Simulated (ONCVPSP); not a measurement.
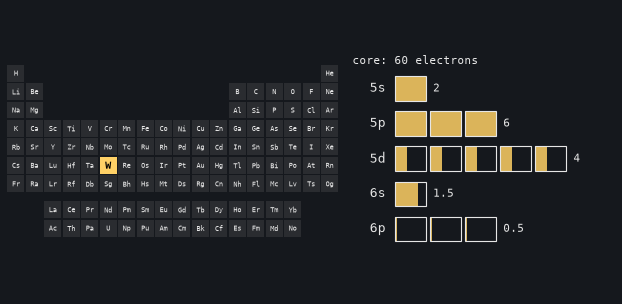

**Figure 1.** Left, the place of tungsten in the periodic table; right, the valence shells of the reference configuration: a box for each of the 2l + 1 orbitals, shaded by the share of the shell that is filled, with the electron count at the right. The shells are those of the unaltered input.

Pseudopotential generation for W

System: tungsten (W, Z = 74), core [Kr] 4d10 4f14, reference valence 5s2 5p6 5d4 6s1.5 6p0.5, valence charge 14. (This line and the method describe the unaltered input from which the odd one was made.)
Method: ONCV potential, PBEsol, scalar-relativistic, made with ONCVPSP 4.0.1.

### What the run reported

- outcome: ended with an error
- hardware: 1 CPU thread, shared host
- wall time: 0.92 s

### What went wrong

This input holds a deliberate fault: qcut of l = 2 set to 18.00. The generator stopped with the message “ERROR pspot: first pseudo wave function has node, program will stop”. In words: the optimised pseudo-wave of the first projector has a node, so the radial equation cannot be inverted for a potential. It was at work on the d channel when it stopped.

### Input
```
# ATOM AND REFERENCE CONFIGURATION
# atsym  z   nc   nv     iexc    psfile
  W 74.00   10    5  -116133      upf
#
#   n    l    f
    1    0    2.00
    2    0    2.00
    2    1    6.00
    3    0    2.00
    3    1    6.00
    3    2   10.00
    4    0    2.00
    4    1    6.00
    4    2   10.00
    4    3   14.00
    5    0    2.00
    5    1    6.00
    5    2    4.00
    6    0    1.50
    6    1    0.50
#
# PSEUDOPOTENTIAL AND OPTIMIZATION
# lmax
    2
#
#   l,   rc,      ep,       ncon, nbas, qcut
    0    1.90    0.00    5    9    5.00
    1    2.05    0.00    3    7    6.40
    2    2.50    0.00    4    9   18.00
#
# LOCAL POTENTIAL
# lloc, lpopt,  rc(5),   dvloc0
    4    5    1.30    0.00
#
# VANDERBILT-KLEINMAN-BYLANDER PROJECTORs
# l, nproj, debl
    0    2    1.70
    1    2    3.70
    2    2    3.40
#
# MODEL CORE CHARGE
# icmod, fcfact, rcfact
    0    0.00    0.00
#
# LOG DERIVATIVE ANALYSIS
# epsh1, epsh2, depsh
   -4.00    5.00    0.02
#
# OUTPUT GRID
# rlmax, drl
    6.00    0.01
#
# TEST CONFIGURATIONS
# ncnf
    4
# nvcnf
#   n    l    f
    5
    5    0    2.00
    5    1    6.00
    5    2    4.00
    6    0    2.00
    6    1    0.00
#
    5
    5    0    2.00
    5    1    6.00
    5    2    4.00
    6    0    1.00
    6    1    0.00
#
    5
    5    0    2.00
    5    1    6.00
    5    2    4.00
    6    0    0.00
    6    1    0.00
#
    5
    5    0    2.00
    5    1    6.00
    5    2    4.00
    6    0    1.00
    6    1    1.00
#
```

Command:
```bash
oncvpsp.x < W.dat > W.out
```

### Output (extracts)
```
ONCVPSP  (Optimized Norm-Conservinng Vanderbilt PSeudopotential)
scalar-relativistic version 4.0.1

#   n    l    f        energy (Ha)
    1    0    2.00    -2.5531011E+03
    2    0    2.00    -4.4069376E+02
    2    1    6.00    -3.8542622E+02
    3    0    2.00    -1.0150972E+02
    3    1    6.00    -8.5146499E+01
    3    2   10.00    -6.6326488E+01
    4    0    2.00    -2.0953349E+01
    4    1    6.00    -1.5586019E+01
    4    2   10.00    -8.7865317E+00
    4    3   14.00    -1.2518599E+00
    5    0    2.00    -2.9376460E+00
    5    1    6.00    -1.6189157E+00
    5    2    4.00    -1.9284082E-01
    6    0    1.50    -2.3145044E-01
    6    1    0.50    -6.4282780E-02

Reference configufation results
  iterations    32
  all-electron total energy (Ha)   -1.61376845D+04

Begin loop to  construct optimized pseudo wave functions
and semi-local pseudopoentials for all angular momenta

Calculating optimized projector #   1

 for l=   0

    Fraction of norm inside rc  0.977642
    Optimizing pswf for qcut=   5.01 a_B^-1,  ecut=  12.54 Ha
    Residual kinetic energy error=  9.01D-04 Ha

    Energy error per electron        Cutoff
         Ha          eV             Ha
         0.01000     0.27211        5.04
         0.00100     0.02721       12.29
         0.00010     0.00272       56.00
         0.00001     0.00027       66.27

Calculating optimized projector #   2

 for l=   0

    Fraction of norm inside rc  0.101664
    Optimizing pswf for qcut=   5.01 a_B^-1,  ecut=  12.54 Ha
    Residual kinetic energy error=  8.17D-04 Ha

    Energy error per electron        Cutoff
         Ha          eV             Ha
         0.01000     0.27211        4.30
         0.00100     0.02721       12.04
         0.00010     0.00272       39.63
         0.00001     0.00027       74.33

Calculating optimized projector #   1

 for l=   1

    Fraction of norm inside rc  0.950687
    Optimizing pswf for qcut=   6.40 a_B^-1,  ecut=  20.49 Ha
    Residual kinetic energy error=  5.83D-08 Ha

    Energy error per electron        Cutoff
         Ha          eV             Ha
         0.01000     0.27211        9.25
         0.00100     0.02721       12.01
         0.00010     0.00272       14.32
         0.00001     0.00027       16.17

Calculating optimized projector #   2

 for l=   1

    Fraction of norm inside rc  0.035461
    Optimizing pswf for qcut=   6.40 a_B^-1,  ecut=  20.49 Ha
    Residual kinetic energy error=  1.39D-07 Ha

    Energy error per electron        Cutoff
         Ha          eV             Ha
         0.01000     0.27211        6.10
         0.00100     0.02721        8.96
         0.00010     0.00272       11.40
         0.00001     0.00027       13.33

   Wellstate for l =  2  n =  8
     eigenvalue =   3.2072
     asymptotic potential =   3.7072
     half-point radius =  4.3445

Calculating optimized projector #   1

 for l=   2

    Fraction of norm inside rc  0.751704
    Optimizing pswf for qcut=  18.00 a_B^-1,  ecut= 162.02 Ha
    Residual kinetic energy error=  3.01D-12 Ha
 ERROR pspot:  first pseudo wave function has node,          program will stop
 ERROR pspot: try changing psp parameters for this l
```
